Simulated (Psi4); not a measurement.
# SVWN5/def2-SVP run of C3H6O3 (1,3,5-trioxane)

Aim: the energy change on altering one bond length of C3H6O3 (1,3,5-trioxane) at SVWN5/def2-SVP, from 2 runs. 

Program for the calculation: Psi4 1.11.

1 further run of the same task is left out (set aside as unsound or not needed).

**1. The structure to begin with**

C3H6O3 has 12 atoms, charge 0, and is taken as a singlet. SMILES: `C1OCOCO1`. The coordinates come from a PBE0-D4/def2-TZVP relaxation. The six-membered ring is boat-like, not the chair, which as a rule lies lower.

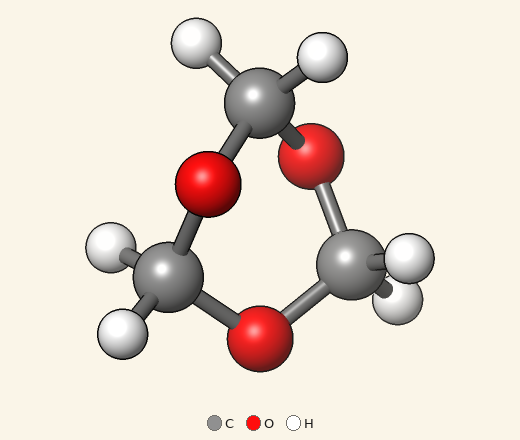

The structure, seen from a chosen angle (carbon grey, oxygen red, hydrogen white).

**2. Energy and gradient at SVWN5/def2-SVP**

Input file input.dat:

```
memory 1600 MB

molecule molecule1 {
  0 1
  C     -1.71700516    -1.13969383     1.46793925
  O      0.53422558    -0.47696687     2.71534747
  C      2.21929436     0.69371846     1.02612129
  O      1.91977277    -0.27816769    -1.41275925
  C     -0.44956585     0.40515728    -2.39409403
  O     -2.25746683     0.58543715    -0.45939242
  H     -1.55543357    -3.06060043     0.69012798
  H     -3.25184072    -1.05182156     2.83780172
  H      4.13661049     0.26418371     1.64217200
  H      1.90673366     2.74879562     1.02555437
  H     -0.94769765    -1.06183711    -3.77094848
  H     -0.39192920     2.26691546    -3.30361921
  units au
  symmetry c1
  no_reorient
  no_com
}

set {
  basis                def2-SVP
  puream               true
  e_convergence        1e-09
  d_convergence        1e-08
  scf_type             pk
  dft_radial_points    99
  dft_spherical_points 590
}

result, w = gradient("scf", dft_functional={"name": "SVWN5", "x_functionals": {"LDA_X": {}}, "c_functionals": {"LDA_C_VWN": {}}}, return_wfn=True)
print_variables()
```

Run with:

```sh
$ psi4 input.dat output.dat -n 1
```

output.dat, cut to the lines that bear on the results:

```text
[...]
  Running in c1 symmetry.
[...]
  Nuclear repulsion =  272.881803245325557
[...]
  Multiplicity = 1
[...]
  Nalpha       = 24
  Nbeta        = 24
[...]
    Number of basis functions: 114
[...]
   @RKS iter   1:  -340.33550294725114    1.77341e-01   6.80243e-03 DIIS/ADIIS
[...]
   @RKS iter  11:  -340.63157438894052   -6.20162e-11   8.86719e-09 DIIS
[...]
    Orbital Energies [Eh]
    ---------------------
    Doubly Occupied:
       1A    -18.631568     2A    -18.631461     3A    -18.615122
       4A     -9.885658     5A     -9.879882     6A     -9.879830
       7A     -1.028169     8A     -0.928520     9A     -0.921306
      10A     -0.656331    11A     -0.653531    12A     -0.517321
      13A     -0.515546    14A     -0.494869    15A     -0.466459
      16A     -0.412523    17A     -0.411138    18A     -0.383313
      19A     -0.354098    20A     -0.323812    21A     -0.307043
      22A     -0.256999    23A     -0.232386    24A     -0.215659
[...]
  @RKS Final Energy:  -340.63157438894052
   => Energetics <=
    Nuclear Repulsion Energy =            272.8818032453255569
    One-Electron Energy =               -1009.4267573344404809
    Two-Electron Energy =                 437.4819930890329829
    DFT Exchange-Correlation Energy =     -41.5686133888585516
    Empirical Dispersion Energy =           0.0000000000000000
    VV10 Nonlocal Energy =                  0.0000000000000000
    Total Energy =                       -340.6315743889405212
[...]
 Multipole Moments:
 ------------------------------------------------------------------------------------
     Multipole            Electronic (a.u.)      Nuclear  (a.u.)        Total (a.u.)
 ------------------------------------------------------------------------------------
 L = 1.  Multiply by 2.5417464519 to convert [e a0] to [Debye]
 Dipole X            :         -1.8401881            1.7850353           -0.0551528
 Dipole Y            :          1.5463128           -1.4968521            0.0494606
 Dipole Z            :         -6.7518247            6.4664538           -0.2853708
 Magnitude           :                                                    0.2948300
[...]
  -Total Gradient:
     Atom            X                  Y                   Z
    ------   -----------------  -----------------  -----------------
       1       -0.014553322273    -0.018119947913     0.005742722788
       2        0.000810647125    -0.000760399805     0.004261234206
       3        0.016693023136     0.016196682058     0.005567599635
       4        0.003986870957    -0.001252982595    -0.002782218027
       5       -0.004145069260     0.003683623473    -0.021616615357
       6       -0.004630974160     0.001829160234    -0.000612418700
       7       -0.000535132284     0.013514913608     0.005582174633
       8        0.010496928374     0.000319640161    -0.008996187404
       9       -0.013019743483     0.001940620567    -0.004177977903
      10        0.001681991286    -0.014522487491     0.000321112822
      11        0.002674914242     0.009641054769     0.010077636281
      12        0.000541172912    -0.012471259976     0.006638573185
[...]
```

Wall time 32 s (1 thread of Intel Xeon Platinum 8375C at 2.90GHz (Ice Lake), shared host); peak memory 0.69 GiB.

**3. The distorted shape: the energy at SVWN5/def2-SVP**

Input file calc.dat:

```
memory 1.6 GB

molecule geom {
  0 1
  C
  O 1 1.406385
  C 2 1.406402 1 110.40068
  O 3 1.398312 2 110.65593 1 -31.98261
  C 4 1.404436 3 110.351 2 67.17838
  O 1 1.398348 2 110.65779 3 -31.91453
  H 1 2.42 6 110.2593 5 -54.63923
  H 1 1.089638 6 107.75263 5 -175.02147
  H 3 1.089658 4 107.75526 5 -175.00184
  H 3 1.100006 9 110.26197 4 -120.38695
  H 5 1.096807 4 106.13792 3 -153.21835
  H 5 1.096904 11 110.54291 4 121.21738
  units angstrom
  symmetry c1
  no_reorient
  no_com
}

set globals {
  basis def2-SVP
  puream true
  e_convergence 1e-09
  d_convergence 1e-08
  scf_type pk
  dft_radial_points 99
  dft_spherical_points 590
}

E, wfn = energy("scf", dft_functional={"name": "SVWN5", "x_functionals": {"LDA_X": {}}, "c_functionals": {"LDA_C_VWN": {}}}, return_wfn=True)
oeprop(wfn, "LOWDIN_CHARGES", "WIBERG_LOWDIN_INDICES", "QUADRUPOLE")
```

Run with:

```sh
$ psi4 calc.dat calc.out -n 1
```

calc.out, cut to the lines that bear on the results:

```text
[...]
  Running in c1 symmetry.
[...]
  Nuclear repulsion =  268.714108480140283
[...]
  Multiplicity = 1
[...]
  Nalpha       = 24
  Nbeta        = 24
[...]
    Number of basis functions: 114
[...]
   @RKS iter   1:  -340.02166231270263    2.62054e-01   7.59572e-03 ADIIS/DIIS
[...]
   @RKS iter  16:  -340.49339261020947   -6.25278e-13   3.78393e-09 DIIS
[...]
    Orbital Energies [Eh]
    ---------------------
    Doubly Occupied:
       1A    -18.672558     2A    -18.664034     3A    -18.648150
       4A     -9.925853     5A     -9.902428     6A     -9.901793
       7A     -1.053788     8A     -0.956742     9A     -0.948352
      10A     -0.674533    11A     -0.671539    12A     -0.541953
      13A     -0.528391    14A     -0.503742    15A     -0.467480
      16A     -0.434199    17A     -0.410868    18A     -0.399135
      19A     -0.360170    20A     -0.340828    21A     -0.322309
      22A     -0.273827    23A     -0.254462    24A     -0.192783
[...]
  @RKS Final Energy:  -340.49339261020947
   => Energetics <=
    Nuclear Repulsion Energy =            268.7141084801402826
    One-Electron Energy =               -1000.0796725387119750
    Two-Electron Energy =                 432.2080136160966504
    DFT Exchange-Correlation Energy =     -41.3358421677344836
    Empirical Dispersion Energy =           0.0000000000000000
    VV10 Nonlocal Energy =                  0.0000000000000000
    Total Energy =                       -340.4933926102094688
[...]
 Multipole Moments:
 ------------------------------------------------------------------------------------
     Multipole            Electronic (a.u.)      Nuclear  (a.u.)        Total (a.u.)
 ------------------------------------------------------------------------------------
 L = 1.  Multiply by 2.5417464519 to convert [e a0] to [Debye]
 Dipole X            :          2.0027905           -1.0845724            0.9182181
 Dipole Y            :          0.1603955           -0.7543089           -0.5939135
 Dipole Z            :          1.3188233           -0.9186233            0.4001999
 Magnitude           :                                                    1.1644817
 L = 2.  Multiply by 1.3450342976 to convert [e a0^2] to [Debye ang]
 Quadrupole XX       :        -85.8769903           55.6579958          -30.2189945
 Quadrupole XY       :        -11.2167432           12.2841314            1.0673882
[...]
```

Wall time 32 s (1 thread of Intel Xeon Platinum 8375C at 2.90GHz (Ice Lake), shared host); peak memory 0.69 GiB.

**4. What came out**

At SVWN5/def2-SVP:

| quantity | value |
| --- | --- |
| first shape: total energy | -340.63157 Eh |
| first shape: dipole moment | 0.75 D |
| first shape: HOMO energy | -5.87 eV |
| first shape: LUMO energy | 0.95 eV |
| first shape: HOMO–LUMO gap | 6.82 eV |
| first shape: largest force on an atom | 1.231 eV/Å |
| distorted shape: total energy | -340.49339 Eh |
| distorted shape: dipole moment | 2.96 D |
| distorted shape: HOMO energy | -5.25 eV |
| distorted shape: LUMO energy | -3.14 eV |
| distorted shape: HOMO–LUMO gap | 2.10 eV |
| energy change with the C1–H7 bond stretched from 1.100 to 2.420 Å | 3.760 eV |

In words: One bond (distorted shape) is far stretched, which a spin-restricted single reference describes badly; a broken-symmetry solution may lie lower. With the C1–H7 bond stretched from 1.100 to 2.420 Å the energy rises by 3.76 eV (363 kJ/mol). The first shape isn't relaxed at this level, so the change isn't measured from a minimum. A restricted reference can't describe the breaking bond well at this length. The largest force (first shape) is 1.23 eV/Å: the shape isn't a stationary point for this species at this level.
